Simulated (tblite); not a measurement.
# MoF4 (SMILES [F][Mo]([F])([F])[F]): GFN1-xTB

Aim: the vertical ionisation energy of MoF4 at GFN1-xTB, from 2 runs. 

The calculation is run with tblite 0.8.0.

6 further runs of the same task are left out: 6 set aside as unsound or not needed.

## Step 1: The system as given

MoF4 has 5 atoms, charge 0, and is taken as a triplet. As SMILES, `[F][Mo]([F])([F])[F]`. Geometry: a GFN2-xTB relaxation, a rough one for these elements and not checked as a minimum.

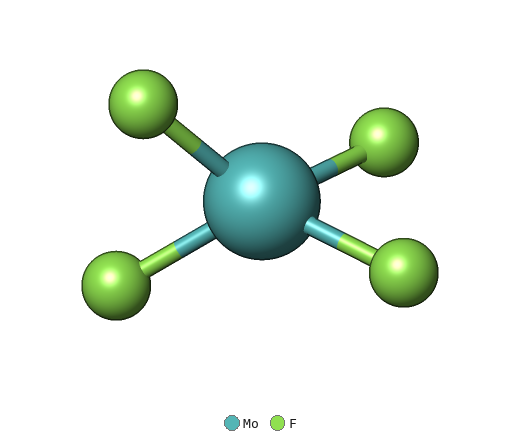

The structure, seen from a chosen angle (molybdenum teal, fluorine green).

## Step 2: Energy and forces at GFN1-xTB

The input, calc.py:

```python
import json
import numpy as np
from tblite.interface import Calculator

symbols = ["Mo", "F", "F", "F", "F"]
numbers = np.array([42, 9, 9, 9, 9])
positions = np.array([  # bohr
    [-0.000416, -0.001625, 0.000057],
    [0.908920, -0.022507, 3.344645],
    [3.449865, 0.018425, -0.304983],
    [-2.186734, 2.226948, -1.502276],
    [-2.171654, -2.221241, -1.537462],
])

xtb = Calculator("GFN1-xTB", numbers, positions, charge=0, uhf=2)
xtb.set("accuracy", 0.1)
xtb.add("spin-polarization", 1.0)
res = xtb.singlepoint()

print(f"E(total): {res.get('energy') * 27.211386:.8f} eV")
eps = np.atleast_2d(res.get("orbital-energies")) * 27.211386
occ = np.atleast_2d(res.get("orbital-occupations"))
filled = occ.sum(axis=0) if eps.shape[0] == 1 else occ[0]
homo = np.nonzero(filled > 0.5)[0].max()
print("  MO   occupation   energy/eV")
for i in range(max(0, homo - 4), min(eps.shape[1], homo + 5)):
    print(f"{i + 1:4d} {filled[i]:10.4f} {eps[0, i]:12.4f}")
mu = res.get("dipole") * 2.541746
print(f"Dipole moment: {np.linalg.norm(mu):.4f} D, components " + " ".join(f"{c:.4f}" for c in mu))
q = res.get("charges")
g = res.get("gradient")
print("atom     charge      dE/dx        dE/dy        dE/dz   (Eh/bohr)")
for i, s in enumerate(symbols):
    print(f"{s:<2}{i + 1:<3} {q[i]:9.4f} {g[i, 0]:12.7f} {g[i, 1]:12.7f} {g[i, 2]:12.7f}")
print(f"gradient norm {np.linalg.norm(g):.6f} Eh/bohr")
out = {k: np.asarray(res.get(k)).tolist() for k in ("energy", "gradient", "charges", "dipole", "orbital-energies", "orbital-occupations")}
out.update(symbols=symbols, positions=(positions * 0.529177210903).tolist())
json.dump(out, open("results.json", "w"))
```

Run with:

```sh
$ python calc.py
```

Standard output:

```text
------------------------------------------------------------
  cycle        total energy    energy error   density error
------------------------------------------------------------
      1     -22.41754326306  -2.2432948E+01   8.0435609E-01
      2     -22.70027633094  -2.8273307E-01   3.6472853E-01
      3     -22.71714308925  -1.6866758E-02   1.3442307E-01
      4     -22.71876546047  -1.6223712E-03   1.0529870E-01
      5     -22.72780275992  -9.0372994E-03   9.1599581E-03
      6     -22.72776049755   4.2262368E-05   9.4253575E-03
      7     -22.72780894891  -4.8451356E-05   1.2423990E-03
      8     -22.72780983615  -8.8724205E-07   1.2667069E-04
      9     -22.72780984103  -4.8876174E-09   4.9557475E-05
     10     -22.72780984190  -8.6704688E-10   3.4937026E-05
     11     -22.72780984268  -7.8178175E-10   6.4065059E-07
------------------------------------------------------------

 total:                                   0.009 sec
E(total): -618.45520656 eV
  MO   occupation   energy/eV
  14     1.0000     -14.8047
  15     1.0000     -14.5813
  16     1.0000     -14.5787
  17     1.0000     -10.7231
  18     0.9828     -10.5077
  19     0.0172     -10.2986
  20     0.0000      -8.0917
  21     0.0000      -8.0877
  22     0.0000      -1.4327
Dipole moment: 0.0097 D, components -0.0032 -0.0083 -0.0039
atom     charge      dE/dx        dE/dy        dE/dz   (Eh/bohr)
Mo1      1.7024    0.0003871   -0.0000250    0.0001228
F 2     -0.4258    0.0057238    0.0000483    0.0005830
F 3     -0.4256    0.0022326   -0.0000002    0.0051657
F 4     -0.4254   -0.0041157   -0.0028631   -0.0029287
F 5     -0.4256   -0.0042278    0.0028398   -0.0029429
gradient norm 0.011543 Eh/bohr
```

Run time: 0.24 s. Hardware: 1 thread of Intel Xeon at 2.70GHz, shared host.

## Step 3: The doublet cation, same level

The input, start.xyz:

```xyz
5

Mo    -0.000220    -0.000860     0.000030
F      0.480980    -0.011910     1.769910
F      1.825590     0.009750    -0.161390
F     -1.157170     1.178450    -0.794970
F     -1.149190    -1.175430    -0.813590
```

The input, script.py:

```python
import json
import numpy as np
from ase.io import read
from tblite.ase import TBLite
from ase.units import kcal, mol as mol_
from ase.units import Debye

atoms = read("start.xyz")
start = atoms.get_positions()

atoms.calc = TBLite(
    method="GFN1-xTB",
    charge=1,
    multiplicity=2,
    accuracy=0.1,
    spin_polarization=1.0,
)
print(f"E: {atoms.get_potential_energy() / (kcal / mol_):.6f} kcal/mol")
print(f"Dipole: {np.linalg.norm(atoms.get_dipole_moment()) / Debye:.4f} D")
print("Charges:", np.round(atoms.get_charges(), 4))
print("Forces (eV/angstrom):")
for a, F in zip(atoms, atoms.get_forces()):
    print(f"{a.symbol:<2} {F[0]:11.6f} {F[1]:11.6f} {F[2]:11.6f}")
json.dump(dict(energy=atoms.get_potential_energy(), forces=atoms.get_forces().tolist(), dipole=atoms.get_dipole_moment().tolist(), charges=atoms.get_charges().tolist(),
               symbols=atoms.get_chemical_symbols(), start=start.tolist(), final=atoms.positions.tolist()), open("results.json", "w"))
```

Run with:

```sh
$ python script.py
```

Standard output:

```text
------------------------------------------------------------
  cycle        total energy    energy error   density error
------------------------------------------------------------
      1     -21.65778503389  -2.1673189E+01   8.9245850E-01
      2     -22.17038959683  -5.1260456E-01   3.5824488E-01
      3     -22.18662994042  -1.6240344E-02   1.5885332E-01
      4     -22.17426607096   1.2363869E-02   2.0799070E-01
      5     -22.21560243240  -4.1336361E-02   2.2423607E-02
      6     -22.21570182293  -9.9390524E-05   1.8039402E-02
      7     -22.21585117464  -1.4935172E-04   1.0033310E-02
      8     -22.21591227834  -6.1103696E-05   5.9364263E-03
      9     -22.21594741457  -3.5136233E-05   1.3668959E-04
     10     -22.21594741755  -2.9815403E-09   9.2478461E-05
     11     -22.21594742538  -7.8297759E-09   7.2464710E-06
     12     -22.21594742527   1.1630874E-10   1.4268724E-05
     13     -22.21594742541  -1.4533796E-10   4.0652525E-06
     14     -22.21594742543  -1.2260415E-11   1.6850838E-06
------------------------------------------------------------

 total:                                   0.012 sec
E: -13940.717481 kcal/mol
Dipole: 0.0132 D
Charges: [ 2.3484 -0.3371 -0.3371 -0.337  -0.3372]
Forces (eV/angstrom):
Mo   -0.003672    0.004704    0.001961
F    -1.076541   -0.006379   -1.377622
F    -1.653193    0.005323   -0.533107
F     1.372699   -0.514709    0.940426
F     1.360707    0.511061    0.968341
```

Run time: 1.2 s. Hardware: 1 thread of Intel Xeon at 2.70GHz, shared host; peak memory 0.091 GiB.

## Step 4: Results

At GFN1-xTB:

| quantity | value |
| --- | --- |
| triplet MoF4: total energy | -22.72781 Eh |
| triplet MoF4: dipole moment | 0.01 D |
| triplet MoF4: HOMO energy (as the program lists it) | -10.51 eV |
| triplet MoF4: LUMO energy (as the program lists it) | -10.30 eV |
| triplet MoF4: largest force on an atom | 0.302 eV/Å |
| doublet cation: total energy | -22.21595 Eh |
| doublet cation: largest force on an atom | 1.748 eV/Å |
| vertical ionisation energy (to the doublet cation) | 13.928 eV |

**Reading.** Removing an electron at fixed nuclei costs 13.93 eV (321 kcal/mol). The largest force (triplet MoF4) is 0.30 eV/Å: the shape isn't a stationary point for this species at this level. No empirical shift is applied, and without it xTB methods put this difference several eV too high.
